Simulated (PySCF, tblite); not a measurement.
**C8H7BrSi: infrared bands, NMR shifts and electronic excitations in gas and solvents**

Aim: compute the infrared bands, NMR shifts and electronic excitations of C8H7BrSi (`Brc1cccc2c1C=C[SiH2]2`), and see what a dielectric continuum does where one was used.

The runs use tblite 0.8.0 and PySCF 2.14.0, with density-fitted response routines of our own; the level of theory stands in each step. All values are computed, except where a source is named. Atoms count from 0, in the outputs and in this text.

## (1) The molecule as given

17 atoms, charge 0, multiplicity 1; geometry from: force field or distance geometry start.

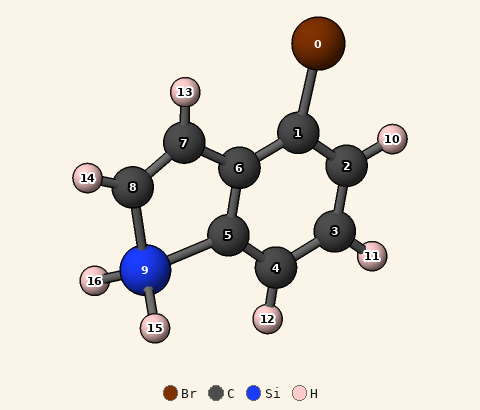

The starting geometry (bromine brown, carbon dark grey, silicon blue, hydrogen pink), atoms numbered.

## (2) Relaxing the molecule with GFN2-xTB

Job settings and geometry (Å):

```
{"job": {"kind": "relax", "xc": "GFN2-xTB", "basis": "xTB"}, "charge": 0, "multiplicity": 1}
Br     0.523400     3.458200    -0.360400
C      0.790800     1.599200    -0.191000
C      2.125200     1.123200    -0.165900
C      2.388900    -0.234200    -0.048900
C      1.349100    -1.165600     0.085900
C      0.032800    -0.698100     0.063900
C     -0.255900     0.689000    -0.067000
C     -1.698000     0.994000    -0.051200
C     -2.495700    -0.090600     0.073600
Si    -1.555700    -1.694100     0.211600
H      2.943200     1.821600    -0.261900
H      3.417900    -0.588500    -0.031600
H      1.568800    -2.221500     0.188000
H     -2.072100     2.000300    -0.148900
H     -3.582800    -0.069100     0.101800
H     -1.712700    -2.332800     1.548600
H     -1.774300    -2.579000    -0.956500
```

Command:

```console
$ OMP_NUM_THREADS=1 python probes_run.py task.json out
```

The driver reads the jobs from task.json and runs them one after another.

The log of the run:

```text
step      E/eV     max force
  0    -720.19432    1.444
  1    -720.24861    0.523
  2    -720.27034    0.432
  3    -720.28887    0.317
  4    -720.29685    0.253
  5    -720.30479    0.207
  6    -720.31001    0.187
  7    -720.31461    0.180
  8    -720.31912    0.220
  9    -720.32287    0.170
 10    -720.32497    0.113
 11    -720.32598    0.070
 12    -720.32653    0.055
 13    -720.32695    0.056
 14    -720.32730    0.050
 15    -720.32754    0.039
 16    -720.32767    0.022
 17    -720.32775    0.020
 18    -720.32782    0.021
 19    -720.32789    0.027
 20    -720.32795    0.023
 21    -720.32800    0.024
 22    -720.32804    0.020
 23    -720.32808    0.014
 24    -720.32810    0.011
 25    -720.32812    0.014
 26    -720.32814    0.017
 27    -720.32815    0.012
 28    -720.32816    0.006
```

Step by step:

```csv
step,energy from step 0 (eV),largest force (eV/Å)
0,0.0000,1.4444
1,-0.0543,0.5228
2,-0.0760,0.4318
3,-0.0946,0.3174
4,-0.1025,0.2533
5,-0.1105,0.2067
6,-0.1157,0.1871
7,-0.1203,0.1801
8,-0.1248,0.2198
9,-0.1286,0.1698
10,-0.1307,0.1130
11,-0.1317,0.0704
12,-0.1322,0.0550
13,-0.1326,0.0557
14,-0.1330,0.0505
15,-0.1332,0.0386
16,-0.1334,0.0222
17,-0.1334,0.0203
18,-0.1335,0.0205
19,-0.1336,0.0271
20,-0.1336,0.0233
21,-0.1337,0.0244
22,-0.1337,0.0203
23,-0.1338,0.0140
24,-0.1338,0.0110
25,-0.1338,0.0141
26,-0.1338,0.0166
27,-0.1338,0.0117
28,-0.1338,0.0058
```

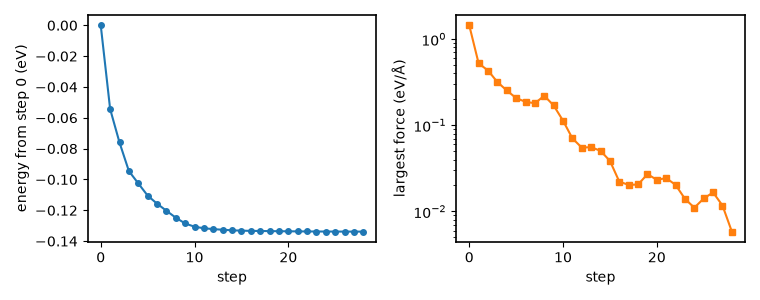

Energy and force, step by step.

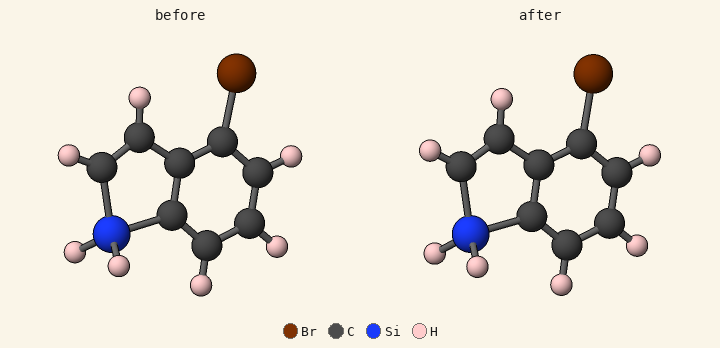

The geometry before (left) and after (right).

Distances of close pairs at the start and the end, largest changes first:

```csv
bond,before (Å),after (Å),change (Å)
C1–C2,1.417,1.387,-0.030
Br0–C1,1.886,1.914,+0.028
Si9–H15,1.490,1.463,-0.027
C6–C7,1.474,1.455,-0.019
C8–Si9,1.864,1.883,+0.019
Si9–H16,1.482,1.463,-0.019
C4–C5,1.397,1.379,-0.018
C5–C6,1.423,1.408,-0.015
```

The final coordinates are the input of the step that follows.

## (3) Vibrational analysis with GFN2-xTB

Job settings and geometry (Å):

```
{"job": {"kind": "ir", "xc": "GFN2-xTB", "basis": "xTB"}, "charge": 0, "multiplicity": 1}
Br     0.447876     3.421231    -0.358289
C      0.791387     1.547425    -0.178249
C      2.111216     1.121704    -0.170407
C      2.392975    -0.225514    -0.041326
C      1.359735    -1.146765     0.079825
C      0.047060    -0.725576     0.071886
C     -0.253112     0.643924    -0.058775
C     -1.672975     0.960726    -0.053368
C     -2.515072    -0.071408     0.073562
Si    -1.572393    -1.695423     0.212889
H      2.909151     1.842603    -0.264763
H      3.421031    -0.555345    -0.035313
H      1.585434    -2.198269     0.180561
H     -1.986818     1.990521    -0.149278
H     -3.583018     0.069247     0.087510
H     -1.712788    -2.361547     1.507948
H     -1.776686    -2.605505    -0.914324
```

The log of the run:

```text
mode    cm-1     km/mol
  1      84.1      0.03
  2     153.7      0.50
  3     157.2      1.15
  4     186.7      0.50
  5     276.9      1.19
  6     304.9      0.09
  7     347.8      1.21
  8     425.2      6.98
  9     432.2     19.11
 10     462.8      8.47
 11     518.0      2.06
 12     527.0     45.87
 13     534.7     46.81
 14     600.0     58.71
 15     644.0     72.11
 16     658.2      1.25
 17     727.3     45.31
 18     754.1    190.82
 19     778.3      9.77
 20     791.8    105.87
 21     800.8     32.63
 22     835.5     18.02
 23     897.0      0.54
 24     911.7      0.70
 25     920.1      0.09
 26    1043.2     45.34
 27    1112.3     16.72
 28    1115.6      0.48
 29    1172.1      1.46
 30    1206.3      2.38
 31    1232.7      9.74
 32    1297.4      5.82
 33    1334.4      2.60
 34    1411.5      2.52
 35    1423.2     25.01
 36    1548.3     20.54
 37    1576.1      2.65
 38    1593.6     20.81
 39    2260.6    432.53
 40    2264.0    200.86
 41    3069.2     35.08
 42    3076.6     12.28
 43    3087.0     48.32
 44    3098.4     28.92
 45    3101.4     30.53
```

The strongest bands and the atoms that carry them (share of the mass-weighted mode):

```csv
cm⁻¹,km/mol,atoms
535,46.8,"H15 23 %, H16 23 %, C5 21 %, C1 18 %"
600,58.7,"H16 23 %, H15 23 %, C7 16 %"
644,72.1,"H15 21 %, H16 21 %, C7 14 %, C8 11 %"
754,190.8,"H16 31 %, H15 31 %, C8 13 %"
792,105.9,"C8 31 %, Si9 20 %"
2261,432.5,"H15 48 %, H16 47 %"
2264,200.9,"H16 49 %, H15 49 %"
3087,48.3,"H11 46 %, H10 25 %, H12 22 %"
```

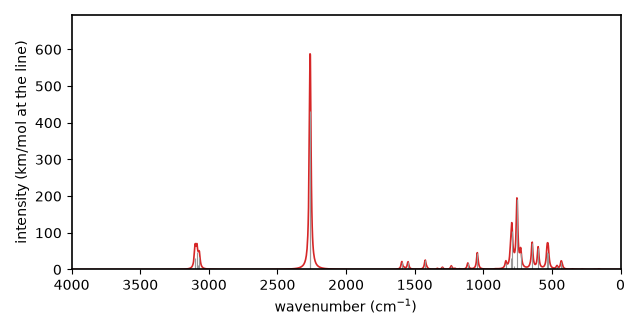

The infrared spectrum from these modes, unscaled. Lines are broadened to a width of 14 cm⁻¹ (Lorentzian).

## (4) Optimising the geometry at PBE0-D3(BJ)/def2-SVP

Job settings and geometry (Å):

```
{"job": {"xc": "PBE0", "basis": "def2-SVP", "d3": "d3bj", "grid": 1, "shake": 0.01, "kind": "geom"}, "charge": 0, "multiplicity": 1}
Br     0.468290     3.395670    -0.354110
C      0.785710     1.542900    -0.180400
C      2.091020     1.119380    -0.179060
C      2.426200    -0.223260    -0.044850
C      1.356920    -1.153450     0.069270
C      0.043150    -0.720760     0.069500
C     -0.243530     0.641930    -0.058530
C     -1.657520     0.966180    -0.058420
C     -2.516900    -0.066000     0.092910
Si    -1.575090    -1.697860     0.222910
H      2.900290     1.839690    -0.255940
H      3.426830    -0.554430    -0.028610
H      1.557150    -2.188060     0.170960
H     -2.003500     1.993290    -0.142270
H     -3.587470     0.058480     0.087770
H     -1.713320    -2.347490     1.515420
H     -1.774750    -2.594390    -0.916380
```

The log of the run:

```text
step   0  E = -3171.30658001  max force = 0.052699
step   1  E = -3171.31434086  max force = 0.010365
step   2  E = -3171.31446738  max force = 0.002848
step   3  E = -3171.31446651  max force = 0.005313
step   4  E = -3171.31454376  max force = 0.000654
step   5  E = -3171.31454328  max force = 0.000715
step   6  E = -3171.31454736  max force = 0.000093
optimisation converged
```

Wall time 9.5 min (1 thread of Intel Xeon at 2.50GHz, shared host); peak memory 0.94 GiB.

Along the way:

```csv
step,energy from step 0 (eV),largest force component (eV/Å)
0,0.0000,2.7099
1,-0.2112,0.5330
2,-0.2146,0.1465
3,-0.2146,0.2732
4,-0.2167,0.0336
5,-0.2167,0.0368
6,-0.2168,0.0048
```

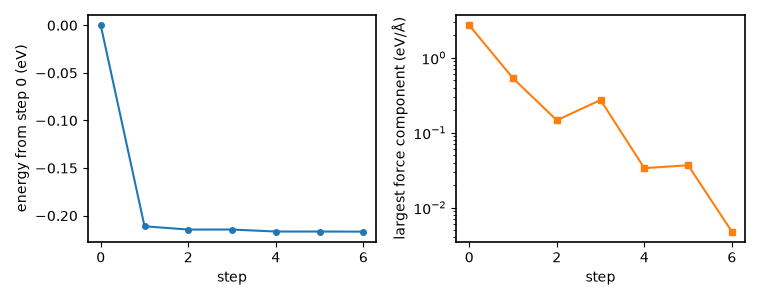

Energy and force, step by step.

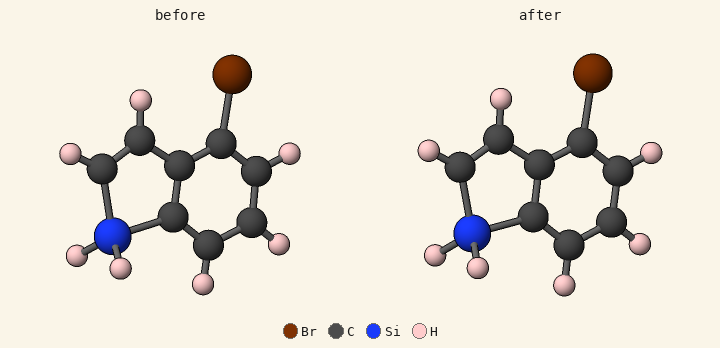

The geometry before (left) and after (right).

Close pairs (by a distance rule), those that changed most:

```csv
bond,before (Å),after (Å),change (Å)
Si9–H15,1.453,1.495,+0.042
C3–H11,1.054,1.092,+0.038
C4–H12,1.059,1.093,+0.034
Si9–H16,1.463,1.495,+0.031
C1–C6,1.373,1.398,+0.025
C1–C2,1.372,1.397,+0.025
C6–C7,1.451,1.474,+0.024
C3–C4,1.422,1.399,-0.023
```

The next job starts from the end point, and lists it.

```csv
at the end point,value
point group (found at 0.08 Å tolerance),Cs
"rotational constants (GHz, main isotopes)","1.494, 0.563, 0.411"
dipole moment (D),1.12
```

## (5) NMR shieldings: PBE0/pcSseg-1

Job settings and geometry (Å):

```
{"job": {"kind": "nmr", "xc": "PBE0", "basis": "pcSseg-1"}, "charge": 0, "multiplicity": 1}
Br     0.458423     3.980607    -0.142460
C      0.792643     2.124953     0.020445
C      2.120064     1.690213     0.035274
C      2.405248     0.333606     0.154362
C      1.368091    -0.598668     0.259447
C      0.047390    -0.168418     0.244452
C     -0.259966     1.210522     0.123030
C     -1.699100     1.531265     0.118457
C     -2.568632     0.504537     0.227765
Si    -1.593974    -1.085121     0.362642
H      2.925402     2.422035    -0.047264
H      3.446660     0.003614     0.164775
H      1.605681    -1.661538     0.353108
H     -2.006180     2.577726     0.026948
H     -3.647930     0.669482     0.231014
H     -1.775223    -1.814532     1.654985
H     -1.821109    -2.052651    -0.753963
```

Method: GIAO PBE0/pcSseg-1 NMR shielding, non-relativistic, gas phase.

The log of the run:

```text
coarse grid: 72488 points
cycle   1  E = -3171.5363293514  dE =  4.381e-01  |g| = 7.860e-01  |ddm| = 4.605e+00
cycle   2  E = -3171.5094192342  dE =  2.691e-02  |g| = 6.285e-01  |ddm| = 1.057e+00
cycle   3  E = -3171.5670166561  dE = -5.760e-02  |g| = 2.756e-01  |ddm| = 8.418e-01
cycle   4  E = -3171.5859403468  dE = -1.892e-02  |g| = 9.064e-02  |ddm| = 3.752e-01
cycle   5  E = -3171.5879591162  dE = -2.019e-03  |g| = 1.632e-02  |ddm| = 1.243e-01
cycle   6  E = -3171.5880279945  dE = -6.888e-05  |g| = 5.509e-03  |ddm| = 2.635e-02
cycle   7  E = -3171.5880345053  dE = -6.511e-06  |g| = 2.361e-03  |ddm| = 8.101e-03
final grid: 152272 points
cycle   8  E = -3171.5880479877  dE =  4.084e-06  |g| = 4.502e-03  |ddm| = 7.902e-03
cycle   9  E = -3171.5880314428  dE =  1.654e-05  |g| = 8.884e-03  |ddm| = 1.419e-02
cycle  10  E = -3171.5880536771  dE = -2.223e-05  |g| = 3.755e-04  |ddm| = 9.624e-03
cycle  11  E = -3171.5880537173  dE = -4.025e-08  |g| = 6.749e-05  |ddm| = 5.617e-04
cycle  12  E = -3171.5880537182  dE = -8.617e-10  |g| = 2.777e-05  |ddm| = 9.938e-05
converged SCF energy = -3171.5880537182

GIAO shielding tensors (ppm)
atom      isotropic    diamagn.    paramagn.     s11        s22        s33       span
  0 Br    2088.907    3121.521   -1032.615   1627.470   1777.614   2861.636   1234.166
  1 C       44.779     249.738    -204.959    -37.722     55.603    116.457    154.179
  2 C       43.909     249.739    -205.829    -58.080     40.977    148.830    206.910
  3 C       50.625     254.990    -204.365    -56.855     41.305    167.426    224.281
  4 C       47.062     251.349    -204.287    -63.725     31.847    173.065    236.789
  5 C       44.025     257.502    -213.476    -41.853      0.437    173.492    215.345
  6 C       29.456     253.897    -224.441    -65.425     13.320    140.472    205.897
  7 C       23.098     248.522    -225.425    -98.067     38.176    129.184    227.251
  8 C       50.842     262.694    -211.852    -61.846     45.395    168.976    230.822
  9 Si     386.952     881.783    -494.831    310.549    392.359    457.949    147.401
 10 H       23.700      29.403      -5.703     18.716     22.654     29.730     11.013
 11 H       24.034      29.360      -5.325     20.559     24.756     26.788      6.229
 12 H       23.699      31.229      -7.530     19.644     24.026     27.428      7.784
 13 H       23.236      30.214      -6.978     18.941     19.785     30.982     12.041
 14 H       24.759      28.642      -3.884     23.725     23.785     26.766      3.042
 15 H       26.326      28.208      -1.882     22.929     24.447     31.602      8.673
 16 H       26.326      28.426      -2.101     22.904     24.459     31.614      8.710
```

Wall time 2.7 min (1 thread of Intel Xeon at 2.50GHz, shared host); peak memory 1.1 GiB.

The references, computed at this level on geometries of the same kind, shield at (ppm): 1H TMS 31.27, 13C TMS 184.4, 29Si TMS 352.0, 79Br HBr 2584. Their shielding less the atom's gives the shift. The references are single molecules in the gas phase. Atoms listed in one row are averaged.

```csv
atoms,environment,σ (ppm),δ (ppm),δ scaled to CDCl3
C7,alkene CH,23.1,161.3,156.1
C6,substituted aromatic carbon,29.5,155.0,150.0
C2,aromatic CH,43.9,140.5,135.9
C5,substituted aromatic carbon,44.0,140.4,135.8
C1,aromatic carbon bearing bromine,44.8,139.6,121.7
C4,aromatic CH,47.1,137.3,132.9
C3,aromatic CH,50.6,133.8,129.4
C8,alkene CH,50.8,133.6,129.2
H13,hydrogen on an alkene CH,23.24,8.03,7.83
H12,hydrogen on an aromatic CH,23.70,7.57,7.39
H10,hydrogen on an aromatic CH,23.70,7.57,7.39
H11,hydrogen on an aromatic CH,24.03,7.23,7.07
H14,hydrogen on an alkene CH,24.76,6.51,6.38
"H15, H16","hydrogen on a silicon bonded to 2 C, in a 5-membered ring",26.33,4.94,–
Br0,bromine bonded to C,2089,496,–
Si9,"silicon bonded to 2 C, 2 H, in a 5-membered ring",387.0,-35.0,–
```

The scaled column applies a straight-line fit of computed shieldings to shifts measured in CDCl3, with any fitted terms for Cl, Br or S neighbours (root-mean-square error 0.21 ppm for H, 2.0 ppm for C).

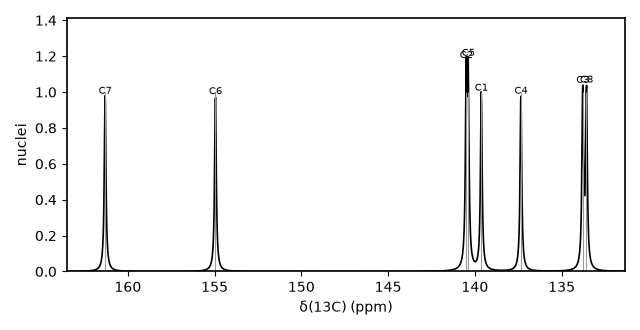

13C lines at the computed shifts, without couplings. Lines are broadened to a width of 0.11 ppm (Lorentzian).

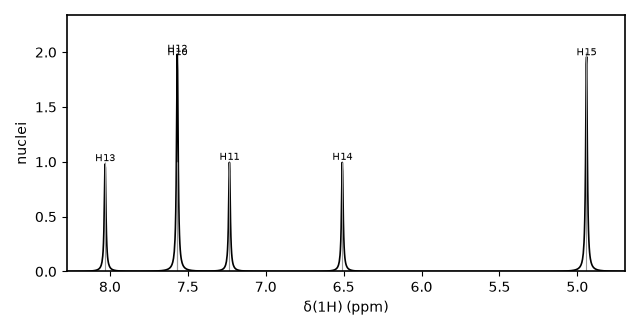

1H lines at the computed shifts, without couplings. Lines are broadened to a width of 0.01 ppm (Lorentzian).

Charges from the same density, by scheme (e):

```csv
atoms,Mulliken,IAO,Hirshfeld,ESP fit
Br0,-0.11,0.01,0.00,0.00
C1,-0.19,-0.07,0.00,-0.46
C2,0.04,-0.15,-0.05,0.16
C3,-0.08,-0.15,-0.04,-0.33
C4,-0.04,-0.13,-0.04,-0.04
C5,-0.34,-0.27,-0.09,-0.32
C6,-0.04,-0.01,-0.01,0.61
C7,-0.01,-0.12,-0.04,-0.33
C8,-0.36,-0.43,-0.14,-0.33
Si9,0.75,0.75,0.33,0.39
```

ESP fit charges:

Br0 0.00; C1 -0.46; C2 0.16; C3 -0.33; C4 -0.04; C5 -0.32; C6 0.61; C7 -0.33; C8 -0.33; Si9 0.39; H10 0.10; H11 0.18; H12 0.15; H13 0.18; H14 0.19; H15 -0.07; H16 -0.07

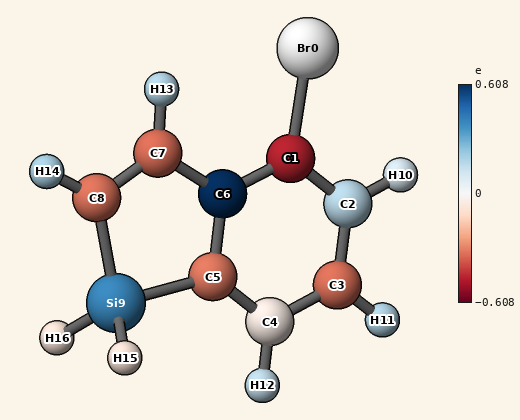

ESP fit charges, as colours on the atoms.

Mayer bond orders: Br0–C1 1.11, C1–C2 1.38, C2–C3 1.44, C3–C4 1.40, C4–C5 1.45, C5–C6 1.37, C6–C7 1.11, C7–C8 1.82, C8–Si9 0.91, C6–C1 1.25, Si9–C5 0.85.

Ring of atoms C1, C2, C3, C4, C5, C6: NICS(0) -7.3, NICS(1) -10.1, NICS(1)zz -23.7 ppm (means of both faces).

Ring of atoms C5, C6, C7, C8, Si9: NICS(0) 2.3, NICS(1) -1.1, NICS(1)zz 4.9 ppm (means of both faces).

## (6) Ultraviolet spectrum: B3LYP/def2-SVPD

Settings changed since step 5:

```diff
@@ -1,2 +1,2 @@
-{"job": {"kind": "nmr", "xc": "PBE0", "basis": "pcSseg-1"}, "charge": 0, "multiplicity": 1}
+{"job": {"kind": "uv", "xc": "B3LYP", "basis": "def2-SVPD", "ip": true}, "charge": 0, "multiplicity": 1}
 Br     0.458423     3.980607    -0.142460
```

With the program's defaults for keys left out, this is: TDDFT B3LYP/def2-SVPD, vertical, gas phase, core orbitals frozen in the response.

The log of the run:

```text
coarse grid: 72488 points
cycle   1  E = -3172.0866173604  dE =  4.163e-01  |g| = 4.526e-01  |ddm| = 1.373e+01
cycle   2  E = -3172.0363926737  dE =  5.022e-02  |g| = 6.148e-01  |ddm| = 3.450e+00
cycle   3  E = -3172.1346657170  dE = -9.827e-02  |g| = 1.396e-01  |ddm| = 1.970e+00
cycle   4  E = -3172.1393942172  dE = -4.729e-03  |g| = 5.843e-02  |ddm| = 5.667e-01
cycle   5  E = -3172.1403655740  dE = -9.714e-04  |g| = 1.194e-02  |ddm| = 2.274e-01
cycle   6  E = -3172.1404016386  dE = -3.606e-05  |g| = 5.708e-03  |ddm| = 5.333e-02
cycle   7  E = -3172.1404084578  dE = -6.819e-06  |g| = 1.828e-03  |ddm| = 1.729e-02
final grid: 152272 points
cycle   8  E = -3172.1403934896  dE =  3.042e-06  |g| = 3.794e-03  |ddm| = 2.709e-02
cycle   9  E = -3172.1403782553  dE =  1.523e-05  |g| = 8.187e-03  |ddm| = 3.496e-02
cycle  10  E = -3172.1403976171  dE = -1.936e-05  |g| = 3.624e-04  |ddm| = 2.377e-02
cycle  11  E = -3172.1403976450  dE = -2.782e-08  |g| = 7.553e-05  |ddm| = 1.052e-03
cycle  12  E = -3172.1403976466  dE = -1.667e-09  |g| = 1.504e-05  |ddm| = 2.758e-04
cycle  13  E = -3172.1403976467  dE = -4.547e-11  |g| = 4.174e-06  |ddm| = 5.285e-05
converged SCF energy = -3172.1403976467

Static polarisability (au): isotropic 142.356, principal 84.950 155.145 186.974

Singlet excitations
state   eV       nm        f      main configurations
  1   4.1070    301.9   0.07724   H->L 0.82
  2   4.4905    276.1   0.03077   H-1->L 0.80, H->L 0.10
  3   5.1466    240.9   0.22188   H->L+1 0.76, H-1->L 0.11
  4   5.2527    236.0   0.00040   H->L+2 0.91
  5   5.3216    233.0   0.00182   H-2->L 0.95
  6   5.6274    220.3   0.00035   H-4->L 0.98
  7   5.6807    218.3   0.16254   H-1->L+1 0.81
  8   5.7260    216.5   0.00001   H-1->L+2 0.92
  9   6.0234    205.8   0.08255   H-3->L 0.50, H->L+4 0.34, H-5->L 0.09
 10   6.0747    204.1   0.00063   H-2->L+1 0.98

Triplet excitations (Tamm-Dancoff, eV): 2.9505 3.8528 4.0703 4.3517
Vertical ionisation energy (delta-SCF) = 8.3091 eV
Vertical electron affinity (delta-SCF) = 0.2293 eV
```

Wall time 19 min (1 thread of Intel Xeon at 2.50GHz, shared host); peak memory 1.2 GiB.

Frontier orbitals and where they lie:

```csv
orbital,eV,atoms
HOMO−3,-8.61,"C7 18 %, Br0 16 %, Si9 12 %"
HOMO−2,-8.05,"Br0 76 %, C1 8 %"
HOMO−1,-7.09,"Br0 20 %, C2 19 %, C5 19 %"
HOMO,-6.59,"C8 18 %, C6 14 %, Br0 13 %"
LUMO,-1.90,"C8 18 %, C7 16 %, C6 12 %"
LUMO+1,-1.03,"C1 20 %, C4 20 %, C2 14 %"
LUMO+2,-0.40,"Br0 53 %, C1 20 %, Si9 6 %"
```

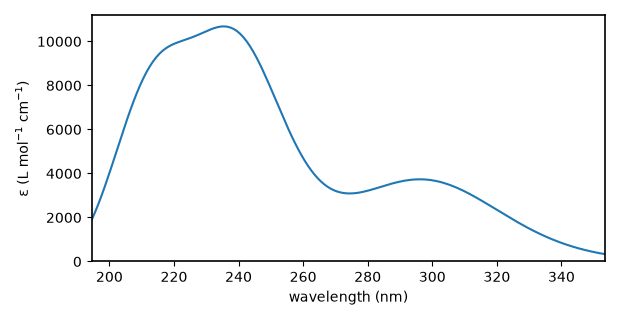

Absorption spectrum: each of the 10 states is a Gaussian band of 0.4 eV half-width at 1/e. Beyond the last state computed it falls off for lack of states.

Ground-state properties from the same run:

```csv
property,computed
dipole moment (D),1.21
polarisability (Å³),21.10
HOMO–LUMO gap (eV),4.70
−ε(HOMO) (eV),6.59
```

(Continued in part 2 of 2.)
